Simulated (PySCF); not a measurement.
C5H11FOSi

The calculation's input:

```
{"job": {"kind": "nmr", "xc": "PBE0", "basis": "pcSseg-1"}, "charge": 0, "multiplicity": 1}
C     -1.149467     1.689238     0.974509
Si    -1.038017     0.426264    -0.437665
C     -1.595607    -1.308862     0.099337
C      0.737521     0.383041    -1.178229
C      1.628672    -0.708443    -0.610937
F      2.825435    -0.768594    -1.308979
C      1.942703    -0.491055     0.842965
O      1.115657    -0.377231     1.701918
H     -0.785711     2.663954     0.662028
H     -0.566747     1.375986     1.834876
H     -2.177402     1.813807     1.299999
H     -1.889780     0.871610    -1.559736
H     -1.049027    -1.646610     0.974263
H     -1.455019    -2.040294    -0.691526
H     -2.650500    -1.306704     0.354911
H      0.676912     0.220833    -2.254395
H      1.233915     1.342786    -1.032567
H      1.161209    -1.694542    -0.735380
H      3.025449    -0.435934     1.057146
```

Run with:

```sh
OMP_NUM_THREADS=1 python probes_run.py task.json out
```

Geometry: GFN2-xTB.

The calculation used PBE0/pcSseg-1, SCF density, gas phase, non-relativistic in PySCF 2.14.0.

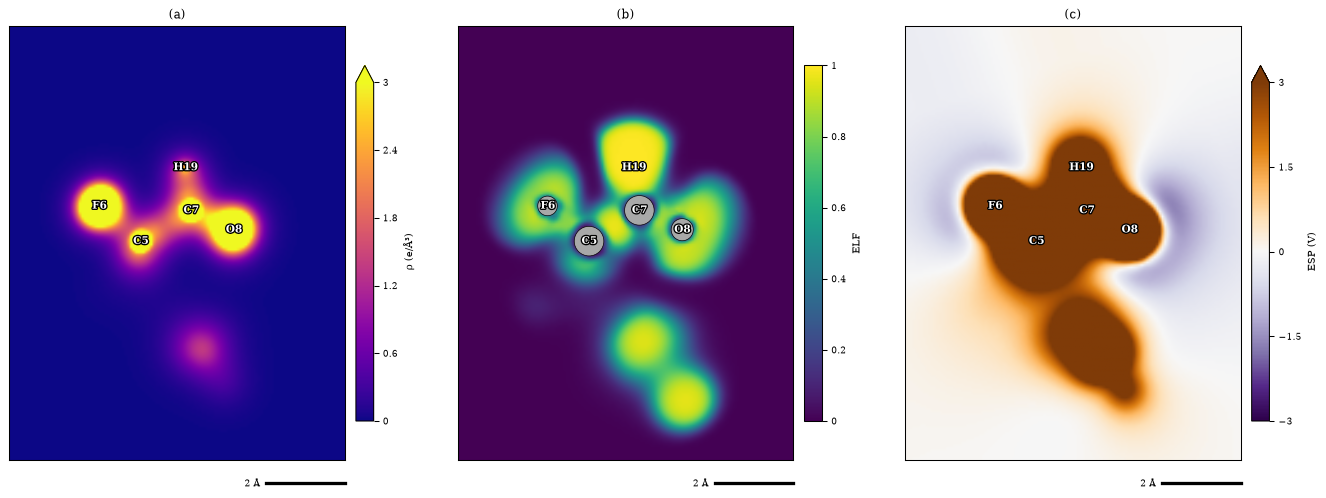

Figure 1. (a) total electron density; (b) electron localisation function; (c) molecular electrostatic potential on the plane of atoms O8, C7 and H19. Grey discs cover the atomic cores in the ELF map.

What do the fields say about this system?

- Atoms in the plane: C, F, O and H.
- C–O (1.20 Å): ρ at the midpoint is about 3.4 e/Å³; the ELF peaks at about 0.85 between the atoms; a multiple bond.
- C–F (1.39 Å): ρ at the midpoint is about 2 e/Å³, with its minimum of 1.6 e/Å³ about 0.5 Å from C; the ELF peaks at about 0.80 between the atoms (a polar covalent bond).
- C–C (1.50 Å): the density is about 1.8 e/Å³ at the midpoint; the ELF peaks at about 0.95 between the atoms, as expected for a covalent bond.
- C–H (1.11 Å): ρ at the midpoint is about 2 e/Å³; the ELF climbs to about 1 towards the hydrogen, as it does in any bond to H (a covalent bond by its length).
- The ELF also peaks beside O8 and F6, away from the bonds: lone-pair regions.
- In this plane, outside the dense part of the molecule, the potential is most negative (−1.6 V) near O8.

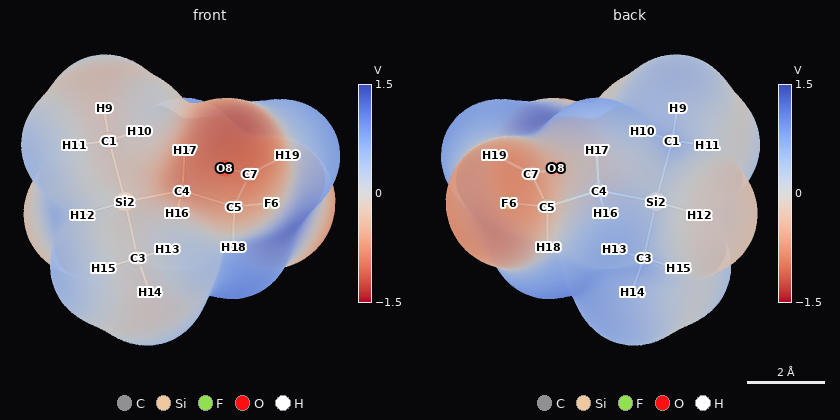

Figure 2. The molecular electrostatic potential painted on the density surface at 0.001 e/bohr³, seen from the front and from behind; red is negative and blue positive.

Which sites attract a positive test charge, and which a negative one?

A positive charge is drawn to the negative regions and a negative charge to the positive ones. The most negative region (about −1.1 V) lies over O8, the most positive (about +1.0 V) over the π face of C7. O8 is a likely acceptor of a hydrogen bond.

What dipole moment does the calculation give?

Its dipole moment is 0.50 D.

Time and hardware: the PBE0/pcSseg-1 NMR shielding run behind this (19 atoms in its input) took 77 s (wall time) on one thread of Arm Neoverse N1, with a peak memory of 0.88 GiB. The host was shared, so the time is rough.
